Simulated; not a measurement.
Molecular dynamics of Nb$_{4}$PdPt$_{7}$

Nb$_{4}$PdPt$_{7}$ (defect cell, 12 atoms in the cell), set up with DFT, PBE-sol, plane waves, PAW.

The structure is a cell with a generated defect.

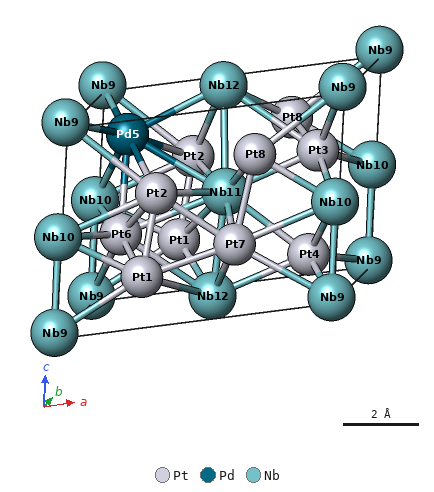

*The input geometry (ball-and-stick view of the cell of the calculation, seen slightly off an axis; atoms are numbered from 1 in the order of the input).*

## Input file
```yaml
crystal:
  lattice:
    - [1.390239, -4.427693, 5.902338]
    - [1.368066, -4.389675, -1.935074]
    - [5.66748, 0.057299, 0.01572]
  atoms:
    - { symbol: Pt, position: [0.295349, 0.024565, 0.24232] }
    - { symbol: Pt, position: [0.332435, 0.018337, 0.632289] }
    - { symbol: Pt, position: [0.84923, 0.508571, 0.663716] }
    - { symbol: Pt, position: [0.837905, 0.486482, 0.174624] }
    - { symbol: Pd, position: [0.15359, 0.515772, 0.855368] }
    - { symbol: Pt, position: [0.15355, 0.46881, 0.390109] }
    - { symbol: Pt, position: [0.620765, 0.065036, 0.333789] }
    - { symbol: Pt, position: [0.688687, 0.976356, 0.765527] }
    - { symbol: Nb, position: [0.987105, 0.034081, 0.0256] }
    - { symbol: Nb, position: [0.98659, 0.998313, 0.486092] }
    - { symbol: Nb, position: [0.526405, 0.464148, 0.529568] }
    - { symbol: Nb, position: [0.487192, 0.562963, 0.024802] }
kpoints:
  mp_grid: { grid: [2, 3, 3] }
magnetization:
  spin_polarized: false
scf:
  occupations: { method: cold, width: 0.15 }
  max_iter: 50
hamiltonian:
  pseudopotentials: { kind: paw }
  xc: PBE-sol
basis:
  ecutwfc: 420
md:
  timestep: 1.0
  n_steps: 8
  ensemble: npt_langevin
  temperature: 100.0
  initial_velocities: maxwell_boltzmann
  seed: 820579
  pressure: 0.0
```

Command:
```bash
dft run input.yaml --threads 2 --pin off --max-ram 2560MiB --backend cpu --events-out ev --progress --plain --runs-dir out
```

## Log
```
Error: YAML parse error: error: line 28 column 7: hamiltonian.xc: unknown variant `PBE-sol`, expected one of `lda`, `lda-pw`, `pw92`, `pbe`, `pbesol`, `rpbe`, `revpbe`, `blyp`, `pbe0`, `revpbe0`, `b3lyp`, `b3lyp5`, `hse06`, `wpbeh`, `hiss`, `lc_wpbe`, `cam_b3lyp`, `hf`, `r2scan`, `r2scanh`, `r2scan0`, `r2scan50`
  --> <input>:28:7
   |
26 | hamiltonian:
27 |   pseudopotentials: { kind: paw }
28 |   xc: PBE-sol
   |       ^ hamiltonian.xc: unknown variant `PBE-sol`, expected one of `lda`, `lda-pw`, `pw92`, `pbe`, `pbesol`, `rpbe`, `revpbe`, `blyp`, `pbe0`, `revpbe0`, `b3lyp`, `b3lyp5`, `hse06`, `wpbeh`, `hiss`, `lc_wpbe`, `cam_b3lyp`, `hf`, `r2scan`, `r2scanh`, `r2scan0`, `r2scan50`
29 | basis:
30 |   ecutwfc: 420
   |
```

## What the run reported

```tsv
quantity	value
outcome	refused by the program
hardware	2 threads of Arm Neoverse N1, 54 GiB of memory available, shared host
```

A setting was made wrong on purpose: an unknown functional (`hamiltonian.xc`). The program refused the input: “YAML parse error: error: line 28 column 7: hamiltonian.xc: unknown variant `PBE-sol`, expected one of `lda`, `lda-pw`, `pw92`, `pbe`, `pbesol`, `rpbe`, `revpbe`, `blyp`, `pbe0`, `revpbe0`, `b3lyp`, `b3lyp5`, `hse06`, `wpbeh`, `hiss`, `lc_wpbe`, `cam_b3lyp`, `hf`, `r2scan`, `r2scanh`, `r2scan0`, `r2scan50` …”

The run behind this (12 atoms in its input) lasted 0.02 s of wall time on 2 threads of Arm Neoverse N1. The machine was shared, and the program was a development build.
